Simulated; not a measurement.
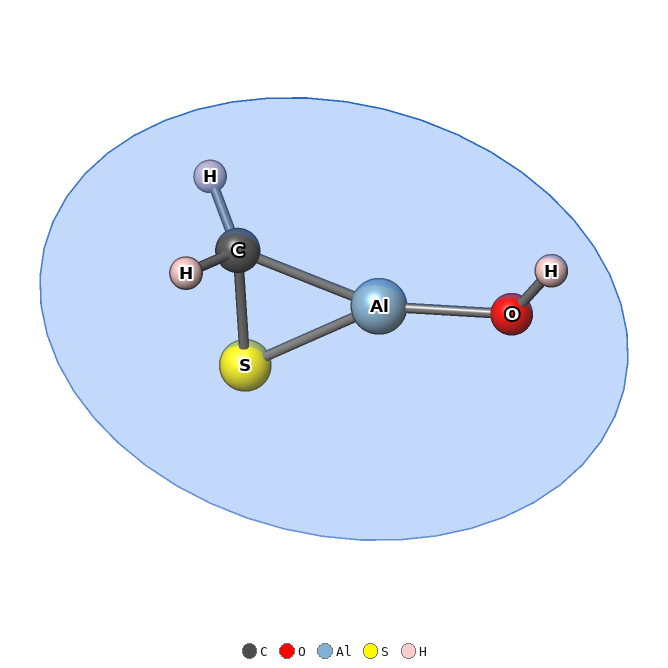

All proper rotation axes (lines) and mirror planes (discs) of the structure are drawn in. Atoms fade into the background with distance from the viewer. The geometry was computed by an optimisation with PBE0-D4/def2-TZVP. No frequency run is at hand to confirm it as a minimum.

> Name the symmetry elements and the point group.

It has 1 mirror plane. Point group Cs. The group has 2 operations. The geometry is achiral, and symmetry allows a dipole moment.

The PBE0-D4/def2-TZVP run behind this (7 atoms in its input) took 25 s (wall time) on 2 threads of Arm Neoverse V1. The host was shared with other jobs. The program was a development build.
